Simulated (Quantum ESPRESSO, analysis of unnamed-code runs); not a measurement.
## Vibrations at V_B-H1 in BN (F-43m) from displaced atoms (Quantum ESPRESSO)

Aim: the highest vibrational modes at V_B-H1 in BN (F-43m), charge −2, from forces under small displacements. Model: a cell of 64 host atoms with 1 B taken out and 1 H put in.

Program: Quantum ESPRESSO 7.5. Level of theory: Quantum ESPRESSO plane-wave DFT, PBE, PseudoDojo 0.4.1 SR PBE standard potentials; relaxation and finite-displacement force constants of a defect supercell. Results are calculated unless marked as measured.

## Step 1: The starting structure

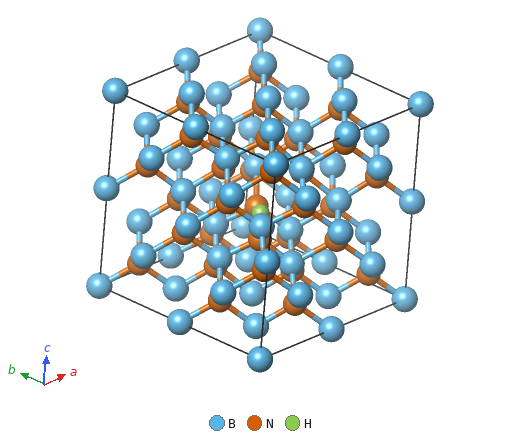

The starting structure, seen from a free direction (boron blue, nitrogen orange, hydrogen green). Bonds to atoms that aren't drawn are left out. Some periodic images of atoms are drawn too.

The cell holds 64 atoms: 31 B, 32 N and 1 H. Its edges and angles: a = 7.247 Å, b = 7.247 Å, c = 7.247 Å, α = 90.0°, β = 90.0°, γ = 90.0°. It derives from BN. Nearest the centre at fractional (0.500, 0.500, 0.500): H64 at 0.66 Å, N53 at 1.48 Å, N31 at 1.61 Å, N46 at 1.62 Å, N8 at 1.65 Å, B59 at 2.43 Å, B50 at 2.51 Å, B42 at 2.53 Å. The cell carries charge −2.

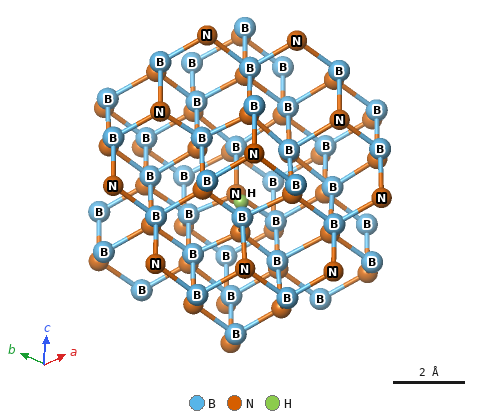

The atoms within 5 Å of the centre.

The host's cell was relaxed beforehand at this level; the supercell's shortest repeat is 7.2 Å, and it is sampled at the zone centre.

## Step 2: Relaxation

Harmonic modes want a structure without forces; the start is slightly displaced and has no symmetry.

pw.in

```
&CONTROL
  calculation = 'relax'
  prefix = 'pwscf'
  outdir = './tmp'
  pseudo_dir = './pseudo'
  tprnfor = .true.
  disk_io = 'low'
  nstep = 90
  forc_conv_thr = 0.00047
  etot_conv_thr = 0.0001
/
&SYSTEM
  ibrav = 0
  nat = 64
  ntyp = 3
  ecutwfc = 84
  nbnd = 136
  occupations = 'smearing'
  smearing = 'fd'
  degauss = 0.00073499
  tot_charge = -2
  nosym = .true.
/
&ELECTRONS
  conv_thr = 6d-08
  electron_maxstep = 100
  mixing_beta = 0.5
/
&IONS
  ion_dynamics = 'bfgs'
/
ATOMIC_SPECIES
B     10.8100 B.upf
N     14.0070 N.upf
H      1.0080 H.upf
CELL_PARAMETERS angstrom
   7.2467188613    0.0000000000    0.0000000000
   0.0000000000    0.0000000000   -7.2467188613
   0.0000000000    7.2467188613    0.0000000000
ATOMIC_POSITIONS crystal
B      0.0000025463    0.0005674386    0.0006183741
B     -0.0018434381    0.2520526115    0.2490588759
B      0.2501244914    0.0010188194    0.2527741146
B      0.2487156776    0.2492612788    0.0010139252
N      0.1252181972    0.1250605484    0.3730740221
N      0.1264392097    0.3759472199    0.1222176072
N      0.3710646547    0.1288122116    0.1223307829
N      0.3725669216    0.3721925464    0.3618825481
B      0.0003244594    0.0052094467    0.4996130712
B     -0.0011150417    0.2497654615    0.7498996078
B      0.2468327685    0.0020254389    0.7490110974
B      0.2416289297    0.2583575894    0.5109797825
N      0.1249326832    0.1262079959    0.8768306006
N      0.1247687879    0.3748679780    0.6252286500
N      0.3724642541    0.1221873683    0.6251576028
N      0.3717975617    0.3747529488    0.8767788382
B     -0.0013277810    0.4984221969    0.0041406668
B     -0.0024824109    0.7488063089    0.2501542413
B      0.2480461972    0.5006884218    0.2570677876
B      0.2513811373    0.7513985548    0.0029776012
N      0.1254204771    0.6247365668    0.3740409986
N      0.1225426233    0.8754061065    0.1238009023
N      0.3768603534    0.6277395732    0.1273704977
N      0.3733551679    0.8791241143    0.3763390269
B     -0.0009587164    0.4973981018    0.4997986256
B      0.0014269987    0.7507629161    0.7493227002
B      0.2474105998    0.5044298491    0.7657677850
B      0.2468570563    0.7512499151    0.5036491246
N      0.1245916409    0.6250238483    0.8726939899
N      0.1240818302    0.8736481706    0.6274137706
N      0.3747501254    0.6285174838    0.6319174171
N      0.3771777988    0.8737924555    0.8749888234
B      0.4973279771    0.0034944176    0.0007175938
B      0.4789353397    0.2593138111    0.2468488131
B      0.7503395733    0.0017215857    0.2546464269
B      0.7487084977    0.2489795107    0.0004251661
N      0.6246348567    0.1235459703    0.3745737443
N      0.6260761580    0.3751638976    0.1228603920
N      0.8750730403    0.1244621584    0.1228173199
N      0.8732241139    0.3746010348    0.3770120831
B      0.5001848557    0.0002455107    0.4987766291
B      0.4793243018    0.2462447853    0.7382904854
B      0.7455940742    0.0036142491    0.7517523969
B      0.7578318738    0.2419378228    0.4912495188
N      0.6252710562    0.1224143841    0.8718189018
N      0.6399209647    0.3778348996    0.6243189514
N      0.8746690910    0.1227260327    0.6229815300
N      0.8738762667    0.3766420460    0.8748940408
B      0.4987040899    0.4973979893   -0.0026447662
B      0.4984052689    0.7498620969    0.2599968169
B      0.7428132627    0.5057981177    0.2466189672
B      0.7500164746    0.7506208086   -0.0007767657
N      0.6107324255    0.6078813124    0.3666495388
N      0.6236106128    0.8743017675    0.1228181289
N      0.8779129160    0.6254316199    0.1219903118
N      0.8736917130    0.8734787735    0.3713548617
B      0.4997573669    0.7577860562    0.7507393882
B      0.7547067939    0.5014789784    0.7444185359
B      0.7385300422    0.7361778977    0.4874139305
N      0.6239503428    0.6250699429    0.8756037498
N      0.6240868725    0.8736957906    0.6239485704
N      0.8743751636    0.6249540035    0.6246865264
N      0.8774352573    0.8742080548    0.8764085912
H      0.4516273114    0.4476328291    0.4431572989
K_POINTS gamma
```

Launch:

```bash
$ OMP_NUM_THREADS=1 mpirun -n 4 pw.x -in pw.in > pw.out
```

The program printed:

```text
[shortened: banners, details of potentials and solvers, and blank lines are left out]
     gamma-point specific algorithms are used
     bravais-lattice index     =            0
     lattice parameter (alat)  =      13.6943  a.u.
     unit-cell volume          =    2568.1527 (a.u.)^3
     number of atoms/cell      =           64
     number of atomic types    =            3
     number of electrons       =       256.00
     number of Kohn-Sham states=          136
     kinetic-energy cutoff     =      84.0000  Ry
     charge density cutoff     =     336.0000  Ry
     scf convergence threshold =      6.0E-08
     mixing beta               =       0.5000
     number of iterations used =            8  plain     mixing
     energy convergence thresh.=      1.0E-04
     force convergence thresh. =      4.7E-04
     Exchange-correlation= PBE
                           (   1   4   3   4   0   0   0)
     nstep                     =           90
     crystal axes: (cart. coord. in units of alat)
               a(1) = (   1.000000   0.000000   0.000000 )
               a(2) = (   0.000000   0.000000  -1.000000 )
               a(3) = (   0.000000   1.000000   0.000000 )
     PseudoPot. # 1 for B  read from file:
     B.upf
     Pseudo is Norm-conserving + core correction, Zval =  3.0
     PseudoPot. # 2 for N  read from file:
     N.upf
     Pseudo is Norm-conserving + core correction, Zval =  5.0
     PseudoPot. # 3 for H  read from file:
     H.upf
     Pseudo is Norm-conserving, Zval =  1.0
     atomic species   valence    mass     pseudopotential
     B                 3.00    10.81000     B ( 1.00)
     N                 5.00    14.00700     N ( 1.00)
     H                 1.00     1.00800     H ( 1.00)
     No symmetry found
     site n.     atom                  positions (alat units)
         1        B      tau(   1) = (   0.0000025   0.0006184  -0.0005674  )
         2        B      tau(   2) = (  -0.0018434   0.2490589  -0.2520526  )
         3        B      tau(   3) = (   0.2501245   0.2527741  -0.0010188  )
         4        B      tau(   4) = (   0.2487157   0.0010139  -0.2492613  )
[...]
number of k points=     1  Fermi-Dirac smearing, width (Ry)=  0.0007
                       cart. coord. in units 2pi/alat
        k(    1) = (   0.0000000   0.0000000   0.0000000), wk =   2.0000000
     Dense  grid:   133590 G-vectors     FFT dimensions: (  80,  80,  80)
     starting charge     253.9920, renormalised to     256.0000
     Self-consistent Calculation
     iteration #  1     ecut=    84.00 Ry     beta= 0.50
     total energy              =    -848.90127560 Ry
     estimated scf accuracy    <       6.94967994 Ry
     iteration #  2     ecut=    84.00 Ry     beta= 0.50
     total energy              =    -850.26980150 Ry
     estimated scf accuracy    <       0.71880755 Ry
     iteration #  3     ecut=    84.00 Ry     beta= 0.50
     total energy              =    -850.34938445 Ry
     estimated scf accuracy    <       0.19635735 Ry
[...]
[... 75 further cycles ...]
[...]
estimated scf accuracy    <       0.00000027 Ry
     iteration #  3     ecut=    84.00 Ry     beta= 0.50
     total energy              =    -850.72032831 Ry
     estimated scf accuracy    <       0.00000004 Ry
     iteration #  4     ecut=    84.00 Ry     beta= 0.50
     total energy              =    -850.72032832 Ry
     estimated scf accuracy    <          3.9E-09 Ry
     iteration #  5     ecut=    84.00 Ry     beta= 0.50
     End of self-consistent calculation
          k = 0.0000 0.0000 0.0000 ( 16686 PWs)   bands (ev):
    -9.3547  -7.5270  -7.4621  -7.4617  -7.3551  -7.3549  -7.1551  -5.9412
    -5.7964  -5.7959  -5.7469  -5.7467  -5.7005  -5.6934  -5.6789  -5.6787
    -5.6042  -5.6040  -5.4217  -5.2056  -4.8903  -4.8899  -4.4868  -3.8420
    -3.8414  -3.7600  -3.4804  -3.4653  -3.4650  -3.3312  -2.9027  -2.9016
[...]
the Fermi energy is    14.5539 ev
!    total energy              =    -850.72032832 Ry
     estimated scf accuracy    <          4.5E-10 Ry
     smearing contrib. (-TS)   =       0.00000000 Ry
     internal energy E=F+TS    =    -850.72032832 Ry
     The total energy is F=E-TS. E is the sum of the following terms:
     one-electron contribution =     137.90259019 Ry
     hartree contribution      =     119.23931429 Ry
     xc contribution           =    -279.90406349 Ry
     ewald contribution        =    -827.95816931 Ry
     convergence has been achieved in   5 iterations
     Forces acting on atoms (cartesian axes, Ry/au):
     atom    1 type  1   force =    -0.00002320   -0.00021735   -0.00012611
     atom    2 type  1   force =     0.00001780   -0.00003543    0.00017689
     atom    3 type  1   force =    -0.00003764   -0.00004300   -0.00007356
     atom    4 type  1   force =    -0.00004129    0.00009979   -0.00002717
[...]
Total force =     0.001630     Total SCF correction =     0.000036
     Energy error            =      6.3E-06 Ry
     Gradient error          =      6.3E-04 Ry/Bohr
     number of scf cycles    =  13
     number of bfgs steps    =  12
     energy             old  =    -850.7203220014 Ry
     energy             new  =    -850.7203283211 Ry
     CASE: energy            _new < energy            _old
     new trust radius        =       0.0041275073 bohr
     new conv_thr            =       0.0000000006 Ry
ATOMIC_POSITIONS (crystal)
B               -0.0014049949        0.0002053706       -0.0002942336
B               -0.0023584447        0.2511679092        0.2506188173
B                0.2495184248       -0.0007472844        0.2506146306
B                0.2495011200        0.2511196940       -0.0012719969
[...]
Self-consistent Calculation
     iteration #  1     ecut=    84.00 Ry     beta= 0.50
     total energy              =    -850.72033169 Ry
     estimated scf accuracy    <       0.00000117 Ry
     iteration #  2     ecut=    84.00 Ry     beta= 0.50
     total energy              =    -850.72033186 Ry
     estimated scf accuracy    <       0.00000015 Ry
     iteration #  3     ecut=    84.00 Ry     beta= 0.50
     total energy              =    -850.72033188 Ry
     estimated scf accuracy    <       0.00000002 Ry
     iteration #  4     ecut=    84.00 Ry     beta= 0.50
     total energy              =    -850.72033188 Ry
     estimated scf accuracy    <          2.6E-09 Ry
     iteration #  5     ecut=    84.00 Ry     beta= 0.50
     End of self-consistent calculation
          k = 0.0000 0.0000 0.0000 ( 16686 PWs)   bands (ev):
    -9.3548  -7.5274  -7.4623  -7.4621  -7.3550  -7.3549  -7.1547  -5.9417
    -5.7965  -5.7963  -5.7471  -5.7470  -5.7006  -5.6936  -5.6788  -5.6786
    -5.6041  -5.6038  -5.4217  -5.2056  -4.8903  -4.8898  -4.4867  -3.8420
    -3.8415  -3.7602  -3.4806  -3.4653  -3.4651  -3.3313  -2.9024  -2.9016
[...]
the Fermi energy is    14.5539 ev
!    total energy              =    -850.72033189 Ry
     estimated scf accuracy    <          2.8E-10 Ry
     smearing contrib. (-TS)   =       0.00000000 Ry
     internal energy E=F+TS    =    -850.72033189 Ry
     The total energy is F=E-TS. E is the sum of the following terms:
     one-electron contribution =     137.89550947 Ry
     hartree contribution      =     119.24257675 Ry
     xc contribution           =    -279.90425043 Ry
     ewald contribution        =    -827.95416768 Ry
     convergence has been achieved in   5 iterations
     Forces acting on atoms (cartesian axes, Ry/au):
     atom    1 type  1   force =    -0.00004537   -0.00006999   -0.00006426
     atom    2 type  1   force =     0.00003396   -0.00000882    0.00013443
     atom    3 type  1   force =    -0.00003771   -0.00006318   -0.00008299
     atom    4 type  1   force =    -0.00009618    0.00000858    0.00007385
[...]
Total force =     0.001193     Total SCF correction =     0.000024
     Energy error            =      3.6E-06 Ry
     Gradient error          =      3.8E-04 Ry/Bohr
     bfgs converged in  14 scf cycles and  13 bfgs steps
     (criteria: energy <  1.0E-04 Ry, force <  4.7E-04 Ry/Bohr)
     End of BFGS Geometry Optimization
     Final energy             =    -850.7203318852 Ry
Begin final coordinates
ATOMIC_POSITIONS (crystal)
B               -0.0014049949        0.0002053706       -0.0002942336
B               -0.0023584447        0.2511679092        0.2506188173
B                0.2495184248       -0.0007472844        0.2506146306
B                0.2495011200        0.2511196940       -0.0012719969
[...]
End final coordinates
   JOB DONE.
```

Run time: 2.3 min. Hardware: 4 MPI ranks of Arm Neoverse V2, shared host; peak memory 0.58 GiB; 9.2 min of CPU time.

The steps of the relaxation:

```csv
step,energy less that of the first step (eV)
0,0.0000
1,-3.9623
2,-4.5461
3,-4.6872
4,-4.7309
5,-4.7442
6,-4.7494
7,-4.7513
8,-4.7520
9,-4.7523
10,-4.7525
11,-4.7526
12,-4.7527
13,-4.7527
```

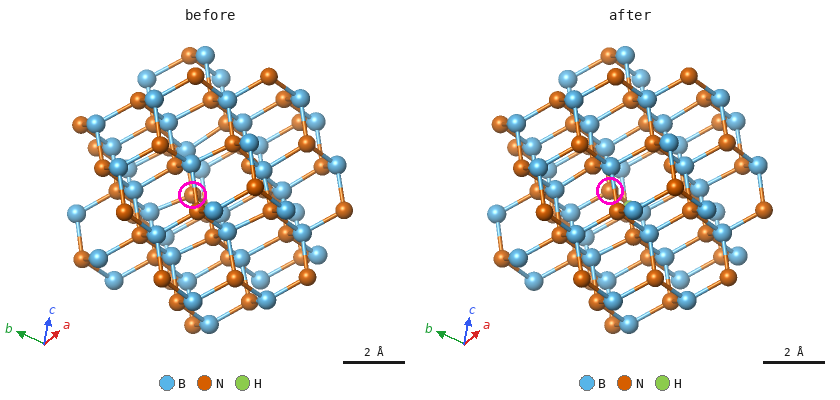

Before and after: the atoms that start within 5 Å of the centre. N53, which moves most, is ringed if it is among them. H lies hidden behind other atoms in this view.

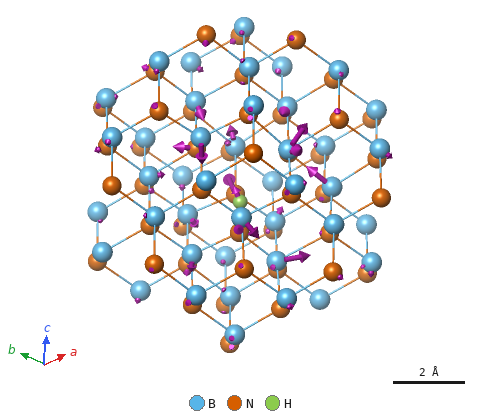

Displacements in the relaxation near the centre, exaggerated; the longest in the cell stands for 0.26 Å.

The atoms that moved most (Å):

```
atom      dx      dy      dz  length
 N53   0.165  -0.027  -0.197   0.259
 B42   0.175   0.062  -0.049   0.192
 B34   0.141   0.014   0.073   0.159
 B44  -0.088   0.097  -0.081   0.154
 B27   0.029  -0.138  -0.005   0.141
 N46  -0.047   0.075   0.104   0.136
 B12   0.044  -0.083   0.065   0.115
 N31  -0.093   0.019  -0.048   0.107
```

First to last step the energy falls by 4.753 eV; the largest move, 0.26 Å, is that of N53.

## Step 3: Displaced atoms

Forces at +u and −u give one row of force constants by a central difference; the threshold is tighter, since small differences of forces are read.

5 atoms, the light atom and those nearest to it (N8, N31, N46, N53 and H64) are moved by ±0.015 Å along x, y and z, one at a time: 30 runs. The first:

pw.in

```
&CONTROL
  calculation = 'scf'
  prefix = 'pwscf'
  outdir = './tmp'
  pseudo_dir = './pseudo'
  tprnfor = .true.
  disk_io = 'low'
/
&SYSTEM
  ibrav = 0
  nat = 64
  ntyp = 3
  ecutwfc = 84
  nbnd = 136
  occupations = 'smearing'
  smearing = 'fd'
  degauss = 0.00073499
  tot_charge = -2
  nosym = .true.
/
&ELECTRONS
  conv_thr = 1d-09
  electron_maxstep = 100
  mixing_beta = 0.5
  startingpot = 'file'
  startingwfc = 'file'
/
ATOMIC_SPECIES
B     10.8100 B.upf
N     14.0070 N.upf
H      1.0080 H.upf
CELL_PARAMETERS angstrom
   7.2467188613    0.0000000000    0.0000000000
   0.0000000000    0.0000000000   -7.2467188613
   0.0000000000    7.2467188613    0.0000000000
ATOMIC_POSITIONS crystal
B     -0.0014049949    0.0002053706   -0.0002942336
B     -0.0023584447    0.2511679092    0.2506188173
[... 5 atom lines left out ...]
N      0.3686716768    0.3681987291    0.3676601838
[... 22 atom lines left out ...]
N      0.3618626992    0.6350774278    0.6345492386
[... 14 atom lines left out ...]
N      0.6334615816    0.3634694420    0.6346160773
[... 6 atom lines left out ...]
N      0.6335012956    0.6351060025    0.3629856214
[... 4 atom lines left out ...]
B      0.7442804691    0.4953690471    0.7454252719
[... 5 atom lines left out ...]
H      0.4505048618    0.4519138950    0.4511531152
K_POINTS gamma
```

The program printed:

```text
[shortened: banners, details of potentials and solvers, and blank lines are left out]
[banner, memory and clock lines left out]
     gamma-point specific algorithms are used
     bravais-lattice index     =            0
     lattice parameter (alat)  =      13.6943  a.u.
     unit-cell volume          =    2568.1527 (a.u.)^3
     number of atoms/cell      =           64
     number of atomic types    =            3
     number of electrons       =       256.00
     number of Kohn-Sham states=          136
     kinetic-energy cutoff     =      84.0000  Ry
     charge density cutoff     =     336.0000  Ry
     scf convergence threshold =      1.0E-09
     mixing beta               =       0.5000
     number of iterations used =            8  plain     mixing
     Exchange-correlation= PBE
                           (   1   4   3   4   0   0   0)
     crystal axes: (cart. coord. in units of alat)
               a(1) = (   1.000000   0.000000   0.000000 )
[...]
The initial density is read from file :
     ./tmp/pwscf.save/charge-density
     Self-consistent Calculation
     iteration #  1     ecut=    84.00 Ry     beta= 0.50
     total energy              =    -850.71707978 Ry
     estimated scf accuracy    <       0.01462082 Ry
     iteration #  2     ecut=    84.00 Ry     beta= 0.50
[...]
total energy              =    -850.71997139 Ry
     estimated scf accuracy    <          1.3E-09 Ry
     iteration # 10     ecut=    84.00 Ry     beta= 0.50
[...]
k = 0.0000 0.0000 0.0000 ( 16686 PWs)   bands (ev):
    -9.3549  -7.5255  -7.4629  -7.4624  -7.3556  -7.3541  -7.1565  -5.9411
[...]
the Fermi energy is    14.5543 ev
!    total energy              =    -850.71997139 Ry
     estimated scf accuracy    <          3.6E-11 Ry
[...]
convergence has been achieved in  10 iterations
     Forces acting on atoms (cartesian axes, Ry/au):
     atom    1 type  1   force =    -0.00012301   -0.00006087   -0.00007375
[...]
Total force =     0.028922     Total SCF correction =     0.000010
```

The job ended after 13 s (4 MPI ranks; peak memory 0.61 GiB; 51 s of CPU time).

Force on H64 when it is itself moved (eV/Å):

| move | Fx | Fy | Fz |
| --- | --- | --- | --- |
| −x | 0.1859 | 0.1275 | -0.1210 |
| +x | -0.1994 | -0.1107 | 0.1174 |
| −y | 0.1144 | 0.1980 | -0.1208 |
| +y | -0.1237 | -0.1855 | 0.1173 |
| −z | -0.1238 | -0.1107 | 0.1925 |
| +z | 0.1146 | 0.1274 | -0.1919 |

The 30 runs took 6.3 min together.

## Step 4: The modes

The force constants among the moved atoms are symmetrised, corrected on the diagonal by the sum over all atoms, weighted by the masses and diagonalised.

Frequencies (cm⁻¹): 640, 640, 686, 739, 785, 785, 908, 908, 908, 935, 940, 940, 1207, 1209, 2872.

The highest, neighbours within 1.3 cm⁻¹ together:

```
mode (cm⁻¹)  modes  mostly on  share
       2872      1        H64   0.93
       1209      1        H64   0.83
       1207      1        H64   0.83
        940      2  3 N atoms   1.00
        935      1  3 N atoms   0.99
        908      3  3 N atoms   0.99
        785      2         N8   0.84
        739      1  4 N atoms   0.95
```

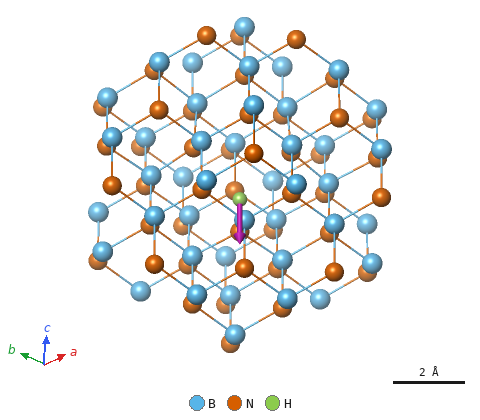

Displacements in the mode at 2872 cm⁻¹; arrows are exaggerated.

With one mass changed (modes that lie mostly on that atom and can be followed):

```
atom  new mass (u)  mode (cm⁻¹)  with the new mass (cm⁻¹)  old over new
 H64         2.014         2872                      2102         1.367
 H64         2.014         1209                       975         1.239
 H64         2.014         1207                       975         1.238
```

## Step 5: Results

| Quantity | Value |
| --- | --- |
| atoms displaced | 5 |
| highest modes | 2872, 1209, 1207, 940 (2 modes) cm⁻¹ |
| highest mode lies on | H64, share 0.93 |

What this shows: The highest mode lies at 2872 cm⁻¹, with a share of 0.93 on H64. In the relaxed cell the nearest neighbours of H64 are N8 at 1.05 Å, N53 at 1.98 Å and N46 at 1.98 Å. A mass of 2.01 u on H64 moves the 2872 cm⁻¹ mode to 2102 cm⁻¹, a ratio of 1.367 against 1.414 for the atom alone on a fixed wall. The host's spectrum isn't part of this session; modes inside it are discrete here only because the other atoms are held. The runs told in this session's steps took 8.6 min of wall time together, on 4 MPI ranks. Limits: harmonic modes at zero temperature, one cell at the zone centre, and PBE's own bond lengths, which move frequencies by a few per cent; hydrogen in a bridge or a short hydrogen bond is strongly anharmonic, and modes on the outer displaced atoms depend on the cut.

[Logs are printed without paths, hosts, clocks, repeated set-up lines and the standing remarks that a program may print on its own settings, such as how far it seeks lower states.]

[Hosts, paths, dates, database ids (printed as entryN), source tags and the programs' standing remarks are cut or masked in the printed files.]
